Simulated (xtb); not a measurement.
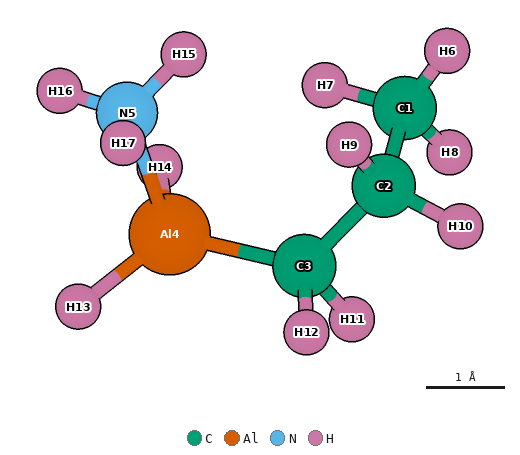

**Figure 1.** The structure as given in the input (ball-and-stick view, seen on its broad side; atoms are numbered from 1 in the order of the input). Sticks mark near contacts. Bond lengths as drawn: Al–C 1.90 Å, Al–H 1.56 to 1.69 Å, Al–N 2.07 Å, C–C 1.54 to 1.59 Å, C–H 0.98 to 1.24 Å and H–N 0.97 to 1.06 Å.

Geometry relaxation, with input and output: C3H12AlN (part 1 of 3)

C3H12AlN, computed with GFN2-xTB (xtb 6.7.1).

### Input (input.xyz)
```
17
start
C      0.445170     0.812660    -1.763900
C      1.299670     0.611270    -0.438370
C      0.937450    -0.776750     0.130070
Al    -0.807850    -1.322200     0.642530
N     -1.590590     0.418550     1.443440
H      0.568730     1.743570    -2.058150
H     -0.625080     0.524070    -1.481850
H      0.891720     0.136920    -2.492120
H      0.994560     1.325020     0.263070
H      2.454350     0.691350    -0.651820
H      1.461870    -1.549930    -0.612000
H      1.798240    -0.948230     1.000020
H     -0.980420    -2.185040     1.928600
H     -1.973150    -1.474690    -0.565590
H     -1.439840     1.283340     0.854790
H     -2.512420     0.200450     1.669590
H     -1.022810     0.621750     2.277150
```

Launched with:
```bash
xtb input.xyz --opt loose --chrg 0 --gfn2 | tee xtb.out
```

### Log
```
* xtb version 6.7.1
   ID    Z sym.   atoms
    1    6 C      1-3
    2   13 Al     4
    3    7 N      5
    4    1 H      6-17

           -------------------------------------------------
          |                Calculation Setup                |
           -------------------------------------------------

          program call               : xtb input.xyz --opt loose --chrg 0 --gfn2
          coordinate file            : input.xyz
          omp threads                :                     1

           -------------------------------------------------
          |                 G F N 2 - x T B                 |
           -------------------------------------------------

      * Hamiltonian:
        H0-scaling (s, p, d)           1.850000    2.230000    2.230000
        zeta-weighting                 0.500000
      * Dispersion:
        s8                             2.700000
        a1                             0.520000
        a2                             5.000000
        s9                             5.000000
      * Repulsion:
        kExp                           1.500000    1.000000
        rExp                           1.000000
      * Coulomb:
        alpha                          2.000000
        third order                    shell-resolved
        anisotropic                    true
        a3                             3.000000
        a5                             4.000000
        cn-shift                       1.200000
        cn-exp                         4.000000
        max-rad                        5.000000

          ...................................................
          :                      SETUP                      :
          :.................................................:
          :  # basis functions                  38          :
          :  # atomic orbitals                  37          :
          :  # shells                           23          :
          :  # electrons                        32          :
          :  max. iterations                   250          :
          :  Hamiltonian                  GFN2-xTB          :
          :  restarted?                      false          :
          :  GBSA solvation                  false          :
          :  PC potential                    false          :
          :  electronic temp.          300.0000000     K    :
          :  accuracy                    1.0000000          :
          :  -> integral cutoff          0.2500000E+02      :
          :  -> integral neglect         0.1000000E-07      :
          :  -> SCF convergence          0.1000000E-05 Eh   :
          :  -> wf. convergence          0.1000000E-03 e    :
          :  Broyden damping             0.4000000          :
          :  net charge                          0          :
          :  unpaired electrons                  0          :
          ...................................................

 iter      E             dE          RMSdq      gap      omega  full diag
   1    -16.5051990 -0.165052E+02  0.705E+00    5.01       0.0  T
   2    -16.6673307 -0.162132E+00  0.883E+00    4.90       1.0  T
   3    -16.6774737 -0.101430E-01  0.802E+00    5.00       1.0  T
   4    -16.6926963 -0.152226E-01  0.167E+00    6.05       1.0  T
   5    -16.6969627 -0.426640E-02  0.923E-01    5.97       1.0  T
   6    -16.6971254 -0.162699E-03  0.332E-01    6.02       1.0  T
   7    -16.6972401 -0.114682E-03  0.146E-01    5.94       1.0  T
   8    -16.6973102 -0.701711E-04  0.490E-02    5.95       1.0  T
   9    -16.6973140 -0.378120E-05  0.220E-02    5.95       1.1  T
  10    -16.6973144 -0.393778E-06  0.101E-02    5.96       2.4  T
  11    -16.6973145 -0.470845E-07  0.235E-03    5.96      10.3  T
  12    -16.6973145 -0.298974E-07  0.534E-04    5.96      45.4  T
  13    -16.6973145 -0.259369E-09  0.233E-04    5.96     104.0  T

   *** convergence criteria satisfied after 13 iterations ***

         #    Occupation            Energy/Eh            Energy/eV
      -------------------------------------------------------------
         1        2.0000           -0.6632134             -18.0470
       ...           ...                  ...                  ...
        10        2.0000           -0.4469964             -12.1634
        11        2.0000           -0.4358891             -11.8611
        12        2.0000           -0.4327643             -11.7761
        13        2.0000           -0.4133869             -11.2488
        14        2.0000           -0.4003743             -10.8947
        15        2.0000           -0.3652627              -9.9393
        16        2.0000           -0.3551079              -9.6630 (HOMO)
        17                         -0.1362399              -3.7073 (LUMO)
        18                         -0.1202557              -3.2723
        19                         -0.0885310              -2.4091
        20                         -0.0638398              -1.7372
        21                         -0.0434910              -1.1834
       ...                                ...                  ...
        37                          1.0856667              29.5425
      -------------------------------------------------------------
                  HL-Gap            0.2188681 Eh            5.9557 eV
             Fermi-level           -0.2456739 Eh           -6.6851 eV

 SCC (total)                   0 d,  0 h,  0 min,  0.019 sec
 SCC setup                      ...        0 min,  0.000 sec (  1.260%)
 Dispersion                     ...        0 min,  0.000 sec (  0.783%)
 classical contributions        ...        0 min,  0.000 sec (  0.260%)
 integral evaluation            ...        0 min,  0.002 sec ( 12.669%)
 iterations                     ...        0 min,  0.010 sec ( 50.926%)
 molecular gradient             ...        0 min,  0.006 sec ( 32.845%)
 printout                       ...        0 min,  0.000 sec (  1.165%)

         :::::::::::::::::::::::::::::::::::::::::::::::::::::
         ::                     SUMMARY                     ::
         :::::::::::::::::::::::::::::::::::::::::::::::::::::
         :: total energy             -16.482986706986 Eh    ::
         :: gradient norm              0.216908764721 Eh/a0 ::
         :: HOMO-LUMO gap              5.955703227582 eV    ::
         ::.................................................::
         :: SCC energy               -16.697273685279 Eh    ::
         :: -> isotropic ES            0.047134838746 Eh    ::
         :: -> anisotropic ES          0.016986493002 Eh    ::
         :: -> anisotropic XC          0.005358359592 Eh    ::
         :: -> dispersion             -0.010229368709 Eh    ::
         :: repulsion energy           0.214286978293 Eh    ::
         :: add. restraining           0.000000000000 Eh    ::
         :: total charge               0.000000000000 e     ::
         :::::::::::::::::::::::::::::::::::::::::::::::::::::

      -----------------------------------------------------------
     |                   =====================                   |
     |                        A N C O P T                        |
     |                   =====================                   |
     |               Approximate Normal Coordinate               |
     |                Rational Function Optimizer                |
      -----------------------------------------------------------
      -----------------------------------------------------------
     |                   =====================                   |
     |                        A N C O P T                        |
     |                   =====================                   |
     |               Approximate Normal Coordinate               |
     |                Rational Function Optimizer                |
      -----------------------------------------------------------

          ...................................................
          :                      SETUP                      :
          :.................................................:
          :   optimization level             loose          :
          :   max. optcycles                   200          :
          :   ANC micro-cycles                  20          :
          :   degrees of freedom                45          :
          :.................................................:
          :   RF solver                   davidson          :
          :   write xtbopt.log                true          :
          :   linear?                        false          :
          :   energy convergence         0.5000000E-04 Eh   :
          :   grad. convergence          0.4000000E-02 Eh/α :
          :   maxmium RF displ.          1.0000000          :
          :   Hlow (freq-cutoff)         0.1000000E-01      :
          :   Hmax (freq-cutoff)         5.0000000          :
          :   S6 in model hess.         20.0000000          :
          ...................................................

generating ANC from exact Hessian ...
Using Lindh-Hessian (1995)
 Shifting diagonal of input Hessian by    9.3972915118698264E-003
 Lowest  eigenvalues of input Hessian
    0.000000    0.000000    0.000000    0.000000    0.000000    0.000000
    0.010000    0.011104    0.011440    0.011888    0.012480    0.013702
    0.014478    0.016260    0.018100    0.018140    0.024836    0.030741
 Highest eigenvalues
    1.029595    1.113592    1.182291    1.252709    1.407930    1.514912

........................................................................
.............................. CYCLE    1 ..............................
........................................................................

 iter      E             dE          RMSdq      gap      omega  full diag
   1    -16.6973145 -0.166973E+02  0.895E-05    5.96       0.0  T
   2    -16.6973145 -0.111626E-10  0.635E-05    5.96     381.7  T
   3    -16.6973145 -0.409983E-11  0.352E-05    5.96     689.8  T
     SCC iter.                  ...        0 min,  0.003 sec
     gradient                   ...        0 min,  0.006 sec
 * total energy  :   -16.4829867 Eh     change       -0.7684520E-10 Eh
   gradient norm :     0.2169089 Eh/α   predicted     0.0000000E+00 (-100.00%)
   displ. norm   :     0.3393483 α      lambda       -0.5293027E-01
   maximum displ.:     0.1360551 α      in ANC's #37, #18, #23, ...

........................................................................
.............................. CYCLE    2 ..............................
........................................................................

 iter      E             dE          RMSdq      gap      omega  full diag
   1    -16.7254776 -0.167255E+02  0.713E-01    5.79       0.0  T
   2    -16.7258316 -0.353964E-03  0.522E-01    5.67       1.0  T
   3    -16.7260345 -0.202980E-03  0.288E-01    5.72       1.0  T
   4    -16.7260431 -0.855641E-05  0.961E-02    5.70       1.0  T
   5    -16.7260470 -0.385096E-05  0.475E-02    5.70       1.0  T
   6    -16.7260478 -0.896760E-06  0.158E-02    5.71       1.5  T
   7    -16.7260481 -0.205160E-06  0.338E-03    5.71       7.2  T
   8    -16.7260481 -0.411094E-08  0.103E-03    5.71      23.6  T
   9    -16.7260481 -0.456541E-09  0.411E-04    5.71      59.0  T
  10    -16.7260481 -0.184968E-09  0.192E-04    5.71     126.0  T
     SCC iter.                  ...        0 min,  0.009 sec
     gradient                   ...        0 min,  0.005 sec
 * total energy  :   -16.5181573 Eh     change       -0.3517063E-01 Eh
   gradient norm :     0.0770151 Eh/α   predicted    -0.2951279E-01 ( -16.09%)
   displ. norm   :     0.2662090 α      lambda       -0.1428431E-01
   maximum displ.:     0.1055975 α      in ANC's #37, #27, #18, ...

........................................................................
.............................. CYCLE    3 ..............................
........................................................................

 iter      E             dE          RMSdq      gap      omega  full diag
   1    -16.7474114 -0.167474E+02  0.604E-01    5.71       0.0  T
   2    -16.7476404 -0.228986E-03  0.378E-01    5.62       1.0  T
   3    -16.7477013 -0.609360E-04  0.288E-01    5.66       1.0  T
   4    -16.7477366 -0.352388E-04  0.990E-02    5.64       1.0  T
   5    -16.7477451 -0.850811E-05  0.253E-02    5.64       1.0  T
   6    -16.7477454 -0.274630E-06  0.756E-03    5.64       3.2  T
   7    -16.7477454 -0.695505E-07  0.140E-03    5.64      17.3  T
   8    -16.7477454 -0.133557E-08  0.683E-04    5.64      35.5  T
   9    -16.7477454 -0.252122E-09  0.295E-04    5.64      82.2  T
     SCC iter.                  ...        0 min,  0.006 sec
     gradient                   ...        0 min,  0.005 sec
 * total energy  :   -16.5234402 Eh     change       -0.5282836E-02 Eh
   gradient norm :     0.0247400 Eh/α   predicted    -0.7648304E-02 (  44.78%)
   displ. norm   :     0.1739369 α      lambda       -0.2822913E-02
   maximum displ.:     0.1055801 α      in ANC's #18, #17, #8, ...
```

The xtb run behind this (17 atoms in its input) took 0.19 s of wall time on one thread of Intel Xeon at 2.7 GHz. The host was shared with other jobs, which can slow a run.
